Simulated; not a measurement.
# ZrC/Li₂O/Sc, plane by plane

A film of Li₂O between ZrC and Sc, with empty space beyond the electrodes. The atoms were relaxed with PBE.

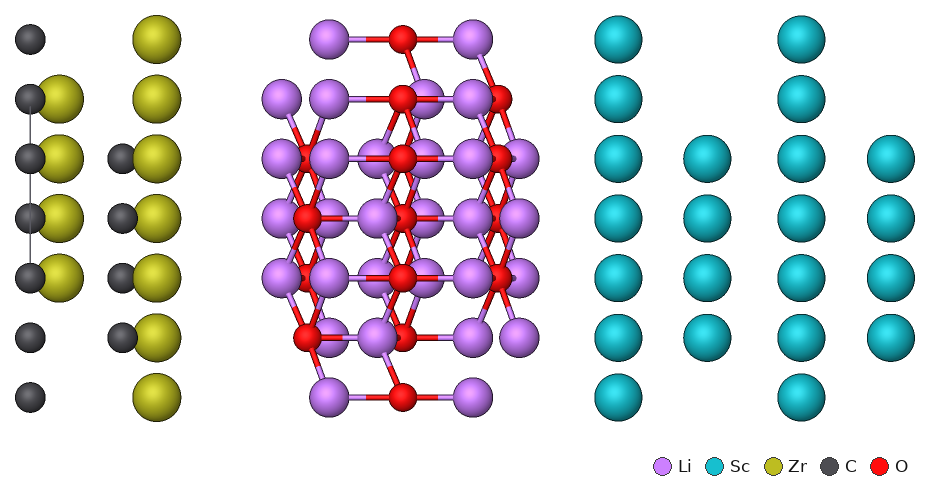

Li₂O has the fluorite structure here. Left to right the picture shows four planes of ZrC, nine planes that each hold Li or O, and four planes of Sc. From its first to its last plane the Li₂O film measures 6.63 Å. Next to it the electrodes' nearest planes stand 3.49 Å away on the left and 2.76 Å on the right. To share one net in the plane, the materials are stretched (+) or compressed (−) along the interface: Li₂O by +1.7 % and Sc by +0.3 %.

| plane | atoms | distance to the next (Å) |
| --- | --- | --- |
| 1 | 1 C | 0.81 |
| 2 | 1 Zr | 1.76 |
| 3 | 1 C | 0.95 |
| 4 | 1 Zr | 3.49 |
| 5 | 1 Li | 0.72 |
| 6 | 1 O | 0.61 |
| 7 | 1 Li | 1.34 |
| 8 | 1 Li | 0.71 |
| 9 | 1 O | 0.60 |
| 10 | 1 Li | 1.35 |
| 11 | 1 Li | 0.70 |
| 12 | 1 O | 0.60 |
| 13 | 1 Li | 2.76 |
| 14 | 1 Sc | 2.48 |
| 15 | 1 Sc | 2.62 |
| 16 | 1 Sc | 2.50 |
| 17 | 1 Sc |  |

Run time: 67 s on 4 threads of Arm Neoverse V1, shared host (relaxation of atoms, PBE, Li6Zr2Sc4C2O3, 17 atoms, k-mesh 8×8×1, cutoff 420 eV).
